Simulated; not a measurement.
# CuF2H2NOSi: what the fields show

Input file:

```
crystal:
  periodic: [false, false, false]
  atoms:
    - symbol: Cu
      position_ang: [-1.183663, 3.942099, -1.104727]
    - symbol: F
      position_ang: [0.436473, 1.664181, 0.116941]
    - symbol: F
      position_ang: [-1.695767, 0.327664, 0.245414]
    - symbol: "N"
      position_ang: [-0.074476, -0.106477, -1.907717]
    - symbol: O
      position_ang: [-1.466982, 2.242241, -1.650062]
    - symbol: Si
      position_ang: [-0.734625, 1.052862, -0.848184]
    - symbol: H
      position_ang: [0.129545, -1.054063, -1.611230]
    - symbol: H
      position_ang: [-0.310935, -0.051494, -2.891677]
basis:
  gaussian: {orbitals: def2-SVPD}
output: {forces: true, orbitals: {seedname: orbitals}}
hamiltonian: {xc: {name: PBE0}}
magnetization: {spin_polarized: false, initial_magnetization: 0}
```

Run with:

```sh
dft run input.yaml --threads 2 --pin off --max-ram 4350MiB --events-out events.jsonl --progress --plain --runs-dir runs
```

Geometry: B3LYP-D3(BJ)/def2-SVP.

Level of theory: isolated molecule in a Gaussian basis; Kohn-Sham density functional theory, functional PBE0.

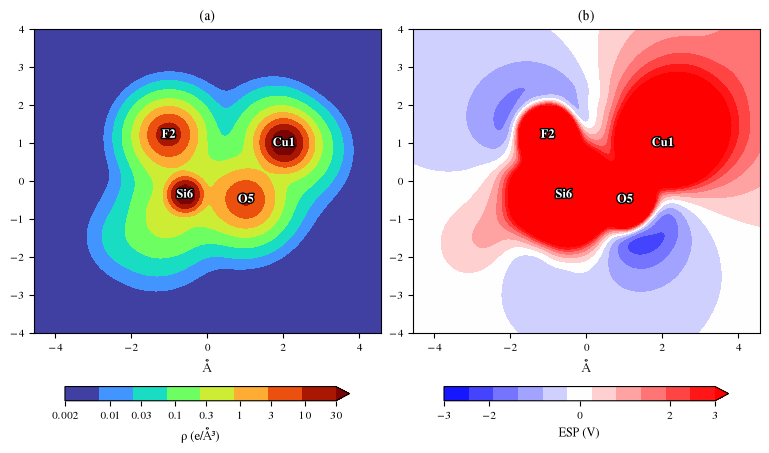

Figure 1. (a) total electron density; (b) electrostatic potential on the plane of atoms Cu1, Si6 and F2.

**What do the fields say about this system?**

Atoms in the plane: Cu, F, O and Si.
Si–O (1.61 Å): the density is about 1.2 e/Å³ at the midpoint.
Si–F (1.64 Å): ρ is about 0.98 e/Å³ halfway.
Cu–O (1.81 Å): the density is about 0.8 e/Å³ at the midpoint.
Cu–Si (2.94 Å): the density is about 0.61 e/Å³ at the midpoint, with its minimum of 0.44 e/Å³ about 1.1 Å from Cu.
In this plane, outside the dense part of the molecule, the potential is most negative (−2.2 V) near O5.

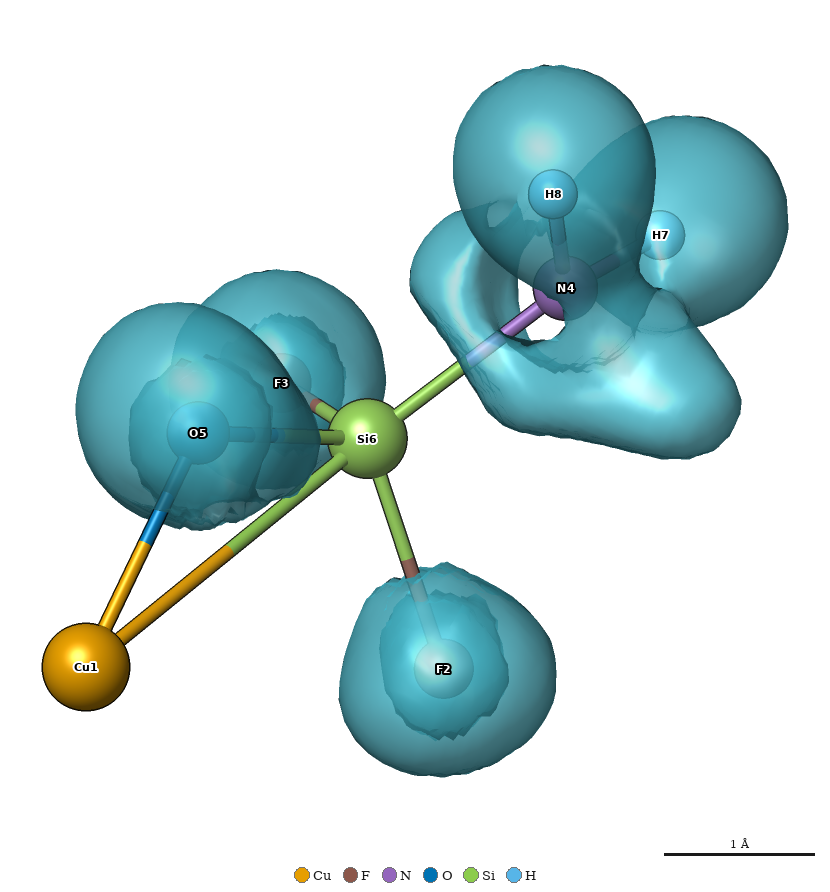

Figure 2. Isosurface of the ELF at 0.8 (cyan), seen at an oblique angle. Only the valence region is drawn (cores and ρ < 0.01 e/Å³ removed).

**Where are the electrons localised?**

At this value the surface marks out two regions wrapped around F (the valence shell of each), one region wrapped around O (its valence shell) and one joined region spread over several atoms (H, N), in which their bonds and any lone pairs are merged. Along the contacts the grid gives the following. Si–O (1.61 Å): the ELF peaks at about 0.85 between the atoms; a short, strongly polar bond. Si–F (1.63 Å): the ELF peaks at about 0.85 in the valence shell of F, 0.6 Å from its nucleus, and is about 0.50 at the midpoint.

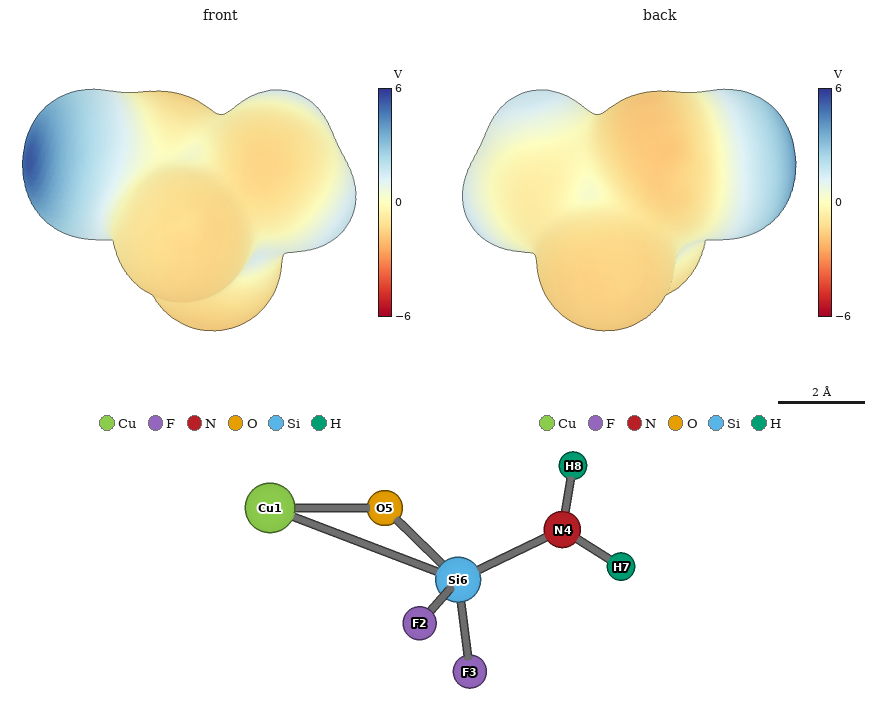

Figure 3. The electrostatic potential painted on the density surface at 0.002 e/bohr³, seen from the front and from behind; red is negative and blue positive. The bare structure is drawn below in the same view.

**Describe the electrostatic potential map.**

The most negative region (about −1.8 V) lies over O5, the most positive (about +5.1 V) over Cu1. O5 is a likely acceptor of a hydrogen bond.

**How polar is the molecule by this calculation?**

Its dipole moment is 4.77 D.

The run behind this (8 atoms in its input) took 5.7 s (wall time) on 2 threads of Intel Xeon 6975P-C (Granite Rapids). The host was shared with other jobs. The program was a development build.
